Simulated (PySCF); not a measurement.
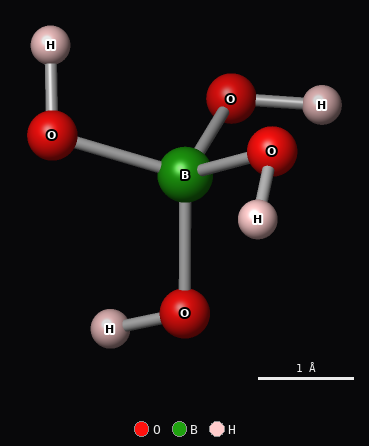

Figure 1. The structure as given in the input (ball-and-stick view, seen at a tilt). Bond lengths as drawn: B–O 1.49 Å and H–O 0.96 Å.

# NMR shielding calculation, with input and output: BH4O4 (charge −1)

The run: NMR shielding calculation of BH4O4, charge −1. Method and program: GIAO PBE0/pcSseg-1 NMR shielding, non-relativistic, gas phase (PySCF 2.14.0).

The geometry comes from this level: GFN2-xTB.

Input file:
```
{"job": {"xc": "PBE0", "basis": "pcSseg-1", "kind": "nmr", "pop": true}, "charge": -1, "multiplicity": 1}
O      1.291524     0.535490    -0.508691
B      0.001344     0.000426    -0.002352
O     -0.625668     1.049119     0.842766
O     -0.833014    -0.364542    -1.176338
O      0.172170    -1.216955     0.831863
H      1.528393    -0.014354    -1.252763
H     -0.464012     1.876200     0.393374
H     -1.509198    -0.951530    -0.844131
H      0.452023    -0.907860     1.691093
```

The first line tells a small driver script what to run in PySCF; the rest is the geometry in Å.

Run on 1 CPU thread, shared host.

Run as:
```bash
OMP_NUM_THREADS=1 python <driver script> task.json out
```

The program's output:
```
coarse grid: 7912 points
cycle   1  E = -327.6049956276  dE =  5.676e-01  |g| = 1.298e+00  |ddm| = 2.408e+00
cycle   2  E = -327.3799873241  dE =  2.250e-01  |g| = 1.744e+00  |ddm| = 1.959e+00
cycle   3  E = -327.9112803676  dE = -5.313e-01  |g| = 3.431e-02  |ddm| = 1.149e+00
cycle   4  E = -327.9114769444  dE = -1.966e-04  |g| = 1.262e-02  |ddm| = 2.807e-02
cycle   5  E = -327.9115074469  dE = -3.050e-05  |g| = 3.218e-03  |ddm| = 1.128e-02
cycle   6  E = -327.9115095377  dE = -2.091e-06  |g| = 3.070e-04  |ddm| = 2.538e-03
final grid: 77528 points
cycle   7  E = -327.9748096260  dE = -3.809e-05  |g| = 8.057e-03  |ddm| = 1.453e-02
cycle   8  E = -327.9748030974  dE =  6.529e-06  |g| = 1.014e-02  |ddm| = 8.864e-03
cycle   9  E = -327.9748197158  dE = -1.662e-05  |g| = 4.248e-04  |ddm| = 5.270e-03
cycle  10  E = -327.9748197465  dE = -3.069e-08  |g| = 1.338e-04  |ddm| = 4.107e-04
cycle  11  E = -327.9748197502  dE = -3.716e-09  |g| = 2.596e-05  |ddm| = 1.046e-04
cycle  12  E = -327.9748197503  dE = -9.516e-11  |g| = 1.122e-05  |ddm| = 2.021e-05
```

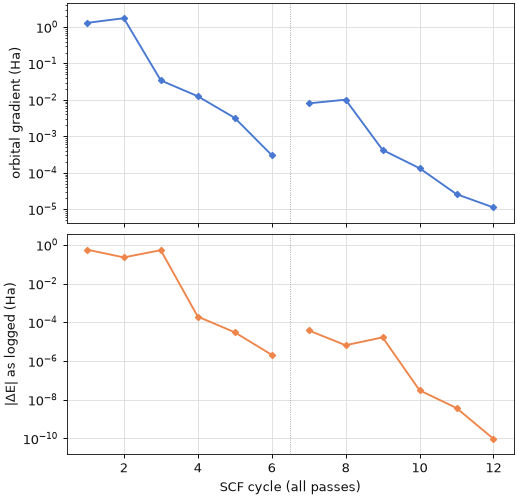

Figure 2. Convergence of the self-consistent field: orbital gradient and size of the energy change against the SCF cycle. The dotted line marks the change from a coarse to the final integration grid. The first 6 cycles use a coarse grid, the final grid takes over at cycle 7, and the field converges after 12 cycles in all.

```
converged SCF energy = -327.9748197503

GIAO shielding tensors (ppm)
atom      isotropic    diamagn.    paramagn.     s11        s22        s33       span
  0 O      276.336     391.286    -114.950    236.718    271.079    321.211     84.493
  1 B      100.065     185.968     -85.903     96.885     96.893    106.418      9.533
  2 O      276.246     391.293    -115.046    236.608    271.033    321.097     84.489
  3 O      276.355     391.294    -114.939    236.762    271.109    321.193     84.431
  4 O      276.388     391.289    -114.901    236.788    271.188    321.189     84.401
  5 H       32.633      34.016      -1.383     25.166     29.485     43.248     18.082
  6 H       32.630      34.016      -1.386     25.160     29.501     43.228     18.067
  7 H       32.633      34.020      -1.386     25.167     29.485     43.247     18.080
  8 H       32.632      34.017      -1.385     25.166     29.481     43.250     18.084
```

Summary:

```tsv
quantity	value
outcome	converged
total energy	−327.974820 hartree
HOMO	−1.72 eV
LUMO	6.39 eV
isotropic shielding, O	276.2 to 276.4 ppm
isotropic shielding, B	100.1 ppm
isotropic shielding, H	32.6 ppm
wall time	4.4 s
peak memory	0.49 GiB
```

Hardware: one thread of Intel Xeon 6975P-C. The machine was shared with other jobs.
